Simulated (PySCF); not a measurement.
**C$_{6}$H$_{11}$NO: density, localisation and related maps**

Input file:

```
{"job": {"kind": "sp", "xc": "wB97X", "basis": "ma-def2-SVP", "d3": "d3bj", "grid": 2}, "charge": 0, "multiplicity": 1}
C     -2.315040     0.296283     0.320281
C     -0.943750     0.118866    -0.313441
C     -0.213051    -1.127957     0.179518
C      1.204019    -1.178570    -0.365347
C      1.987314     0.026345     0.120682
N      1.238650     1.248577    -0.082437
C     -0.113359     1.392179    -0.173003
O     -0.626440     2.497979    -0.196920
H     -2.810763     1.195044    -0.069117
H     -2.232089     0.407785     1.412886
H     -2.949804    -0.578855     0.114427
H     -1.081579     0.017582    -1.407682
H     -0.780480    -2.025800    -0.113677
H     -0.186331    -1.125969     1.284767
H      1.722854    -2.097346    -0.051216
H      1.177312    -1.184902    -1.468826
H      2.947768     0.105875    -0.413275
H      2.228907    -0.101266     1.194138
H      1.727212     2.132405     0.013429
```

Run with:

```sh
OMP_NUM_THREADS=1 python redox_run.py task.json out
```

Geometry: PBE0-D3(BJ)/ma-def2-SVP.

The calculation used DFT single point, gas phase, functional wB97X in PySCF 2.14.0, density-fitted response routines.

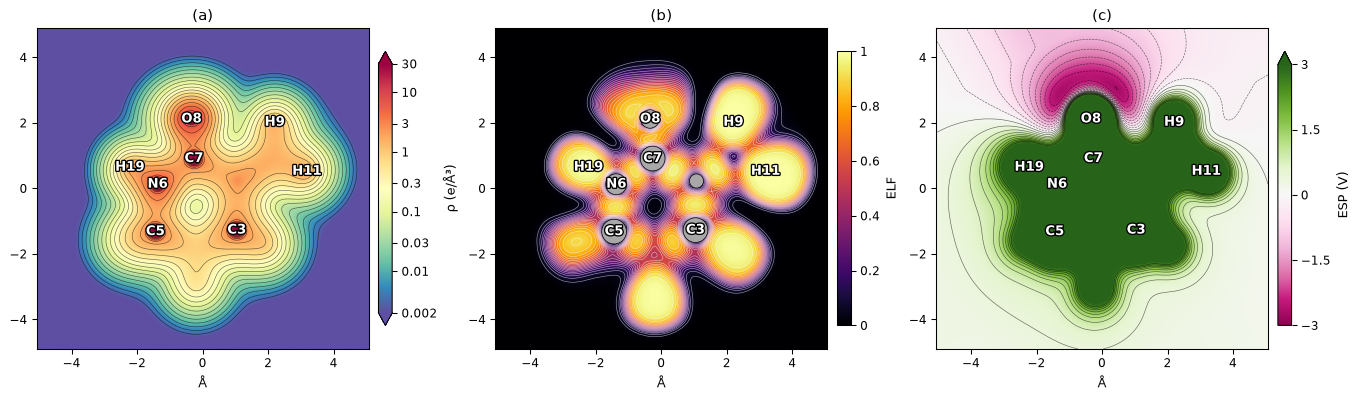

Figure 1. (a) total electron density; (b) ELF; (c) molecular electrostatic potential on the plane of atoms C5, N6 and C7. Grey discs cover the atomic cores in the ELF map.

Question: Interpret the plot.

Answer:
- The plane passes through C, N, O and H nuclei.
- C–O (1.22 Å): ρ at the midpoint is about 3.2 e/Å³; the ELF peaks at about 0.85 between the atoms; a multiple bond.
- C–N (1.36 Å): ρ at the midpoint is about 2.3 e/Å³; the ELF peaks at about 0.90 between the atoms, as expected for localised, covalent bonding.
- N–H (1.01 Å): ρ at the midpoint is about 2.8 e/Å³; the ELF climbs to about 1 towards the hydrogen, as it does in any bond to H: a covalent bond by its length.
- C–N (1.45 Å): the density is about 1.9 e/Å³ at the midpoint; the ELF peaks at about 0.95 between the atoms, as expected for a shared electron pair.
- The ELF also peaks beside O8, away from the bonds: lone-pair regions.
- In this plane, outside the dense part of the molecule, the potential is most negative (−2.7 V) near O8.

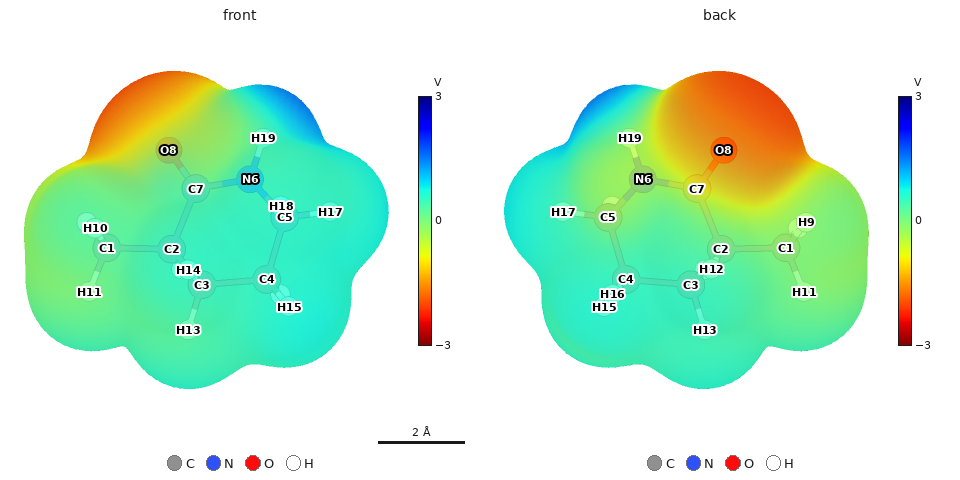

Figure 2. The molecular electrostatic potential painted on the density surface at 0.001 e/bohr³, seen from the front and from behind; the colour scale runs from red (negative) to blue (positive).

Question: Which sites attract a positive test charge, and which a negative one?

Answer: A positive charge is drawn to the negative regions and a negative charge to the positive ones. The most negative region (about −2.0 V) lies over O8, the most positive (about +1.5 V) over H19. O8 is a likely acceptor of a hydrogen bond.

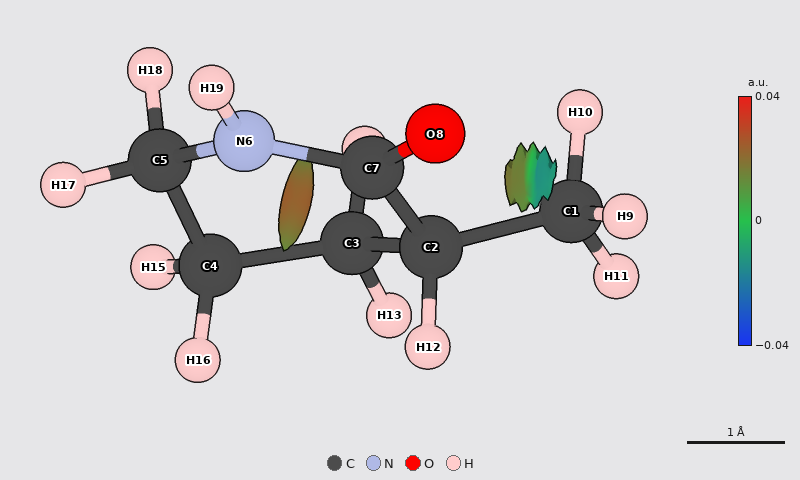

Figure 3. Non-covalent interaction (NCI) plot: the surface where the reduced density gradient is 0.5, for densities under 0.05 a.u., coloured by sign(λ₂)ρ; seen at an oblique angle.

Question: Which non-covalent interactions does the plot reveal?

Answer:
- Between C1 and H9 on one side and O8 and C7 on the other: a weak contact, attractive (blue-green) on one side and crowded (olive to red) on the other
- Inside the ring or cage of C2, C3, C4, C5, N6 and C7: steric crowding (red)

Cost: the PySCF run behind this (19 atoms in its input) took 18 s (wall time) on one thread of Arm Neoverse V2, with a peak memory of 0.96 GiB. The host was shared with other jobs.
